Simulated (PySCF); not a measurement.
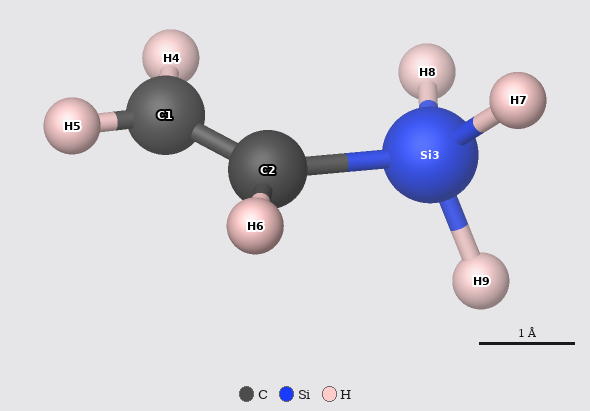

Fig. 1: The structure as given in the input (ball-and-stick view, seen at a tilt; atoms are numbered from 1 in the order of the input). Bond lengths as drawn: C–C 1.33 Å, C–H 1.08 Å, C–Si 1.85 Å and H–Si 1.48 Å.

# Run report: C$_{2}$H$_{6}$Si, calculation of the molecule and its ions

The run: calculation of the molecule and its ions of C$_{2}$H$_{6}$Si, SMILES C=C[SiH3]. Method and program: EOM-CCSD/CRENBL, RHF, core potentials crenbl (PySCF 2.14.0).

The geometry was optimised with N12/6-311+G**.

**Input file (calc.py)**
```python
import numpy
from pyscf import gto, scf, cc

mol = gto.M(
    atom='start.xyz',
    spin=0,
    basis='crenbl',
    verbose=3,
    max_memory=1860,
    ecp={'C': 'crenbl', 'Si': 'crenbl'},
)

mf = scf.RHF(mol)
mf.kernel()

mycc = cc.CCSD(mf)
mycc.kernel()
etot = mycc.e_tot
print(f'total energy: {etot:.8f} hartree')

e, vec = mycc.ipccsd(nroots=2)
roots = numpy.atleast_1d(e) * 27.211386
print('EOM-IP-CCSD roots (eV)')
for i, w in enumerate(roots, 1):
    print('%3d %10.4f' % (i, w))
```

**File start.xyz**
```
9

C     -0.734690     0.842806    -1.064310
C     -0.062896     0.702336     0.076679
Si     0.562454    -0.918505     0.720934
H     -0.962866     0.000903    -1.700089
H     -1.084620     1.804422    -1.408701
H      0.130357     1.591496     0.663631
H      2.027916    -0.873866     0.915433
H      0.229999    -1.988871    -0.241334
H     -0.047997    -1.234189     2.030714
```

Launched with:
```bash
OMP_NUM_THREADS=1 python calc.py
```

**The program's output**
```
converged SCF energy = -18.1379805376839
E(CCSD) = -18.42613291737615  E_corr = -0.2881523796922724
total energy: -18.42613292 hartree
EOM-IP-CCSD roots (eV)
  1    10.1239
  2    11.1003
```

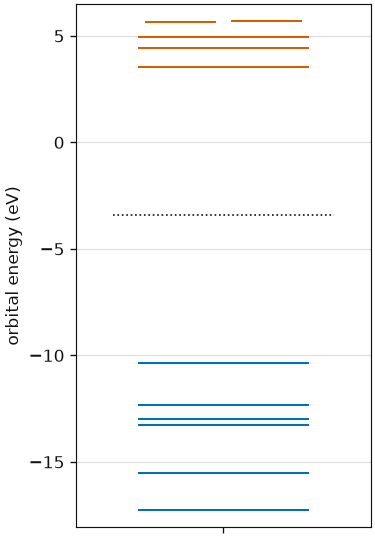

Fig. 2: Orbital energies near the frontier (SCF reference); the dotted line parts filled from empty levels, and levels within 0.02 eV of each other stand side by side. Highest filled −10.34 eV, lowest empty 3.56 eV, 13.90 eV apart.

**Summary**

| quantity | value |
| --- | --- |
| outcome | converged |
| total energy | −18.426133 hartree |
| SCF energy | −18.137981 hartree |
| correlation energy | −0.288152 hartree |
| basis functions | 72 |
| T1 diagnostic | 0.010 |
| HOMO of the SCF reference | −10.34 eV |
| LUMO of the SCF reference | 3.56 eV |
| ionisation energy | 10.12, 11.10 eV |
| hardware | 1 thread of Intel Xeon @ 2.50GHz (Skylake/Cascade Lake), 189 GiB of memory available, shared host |
| wall time | 14 s |
| peak memory | 0.28 GiB |
